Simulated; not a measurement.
# Formation energy of Sc_Si in SiC

Sc on a Si site (Sc_Si) in SiC (F4̄3m), in a supercell of 54 atoms. The total energies were computed with r²SCAN. Formation energies are given with chemical potentials of the pure elements. For Si that is the Si-rich limit. Other conditions shift all charge states alike, by an amount that depends on the compounds of Sc too. Each straight piece belongs to one charge state, whose charge is the slope; dots mark the transition levels.

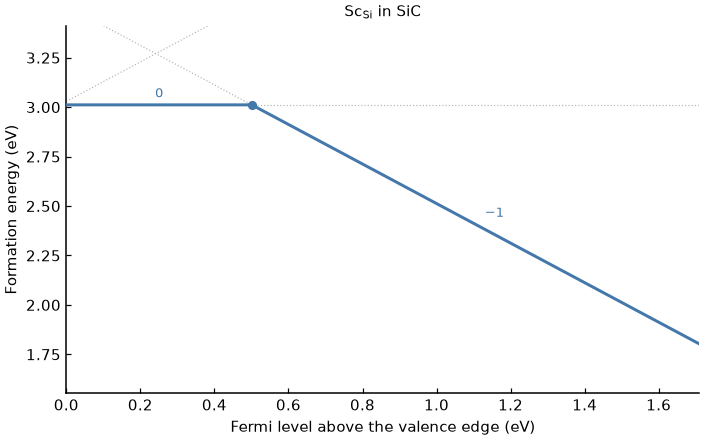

From the valence edge to the conduction edge the lowest charge state goes 0 → −1. The transition level is ε(0/−1) = 0.50 eV, counted from the valence edge. ε(+1/0) lies less than 0.2 eV outside the gap, too little to rule it out inside.

Charge states from +1 to −1 were run. The corrections for finite cell size reach 0.32 eV. The gap is 1.71 eV in r²SCAN, as a rule still less than the measured one. Sc is taken from the pure element. If one of its compounds is more stable under these conditions, the defect costs more, by the same amount in every charge state.

Measured cost of this study's runs, whether or not they are used above, all on 4 threads of Arm Neoverse V2, shared host:

| run | level | formula | atoms | charge | k-mesh | cutoff | runs | wall time |
| --- | --- | --- | --- | --- | --- | --- | --- | --- |
| relaxation of atoms | r2SCAN | ScSi26C27 | 54 | -1 | 2×2×2 | 500 eV | 1 | 1.8 min |
| relaxation of atoms | r2SCAN, spin-polarised | ScSi26C27 | 54 | -1 | 2×2×2 | 500 eV | 1 | 5.6 min |
| relaxation of atoms | r2SCAN, spin-polarised | ScSi26C27 | 54 | 0 | 2×2×2 | 500 eV | 1 | 7.6 min |
| relaxation of atoms | r2SCAN | ScSi26C27 | 54 | +1 | 2×2×2 | 500 eV | 1 | 3.5 min |
| relaxation of atoms | r2SCAN, spin-polarised | ScSi26C27 | 54 | +1 | 2×2×2 | 500 eV | 1 | 7.3 min |
| relaxation of atoms | r2SCAN | SiC | 2 | 0 | 6×6×6 | 500 eV | 1 | 0.93 s |
| SCF, from a saved state | r2SCAN | ScSi26C27 | 54 | -1 | 2×2×2 | 500 eV | 1 | 20 s |
| SCF, from a saved state | r2SCAN, spin-polarised | ScSi26C27 | 54 | 0 | 2×2×2 | 500 eV | 4 | 79 s to 2.3 min each |
| SCF and fields at the nuclei, from a saved state | r2SCAN, spin-polarised | ScSi26C27 | 54 | -1 | 2×2×2 | 500 eV | 1 | 46 s |
| SCF and fields at the nuclei, from a saved state | r2SCAN, spin-polarised | ScSi26C27 | 54 | 0 | 2×2×2 | 500 eV | 1 | 43 s |
| SCF, from a saved state | r2SCAN | ScSi26C27 | 54 | +1 | 2×2×2 | 500 eV | 1 | 17 s |
| SCF and fields at the nuclei, from a saved state | r2SCAN, spin-polarised | ScSi26C27 | 54 | +1 | 2×2×2 | 500 eV | 1 | 44 s |
| SCF and bands | r2SCAN | SiC | 2 | 0 | 6×6×6 | 500 eV | 1 | 1.5 s |
| place-levels (post-processing) | r2SCAN | ScSi26C27 | 54 | 0 | – | – | 1 | 0.44 s |

Each time is that of one step. Some steps read the files of earlier runs, which need not all be listed here.
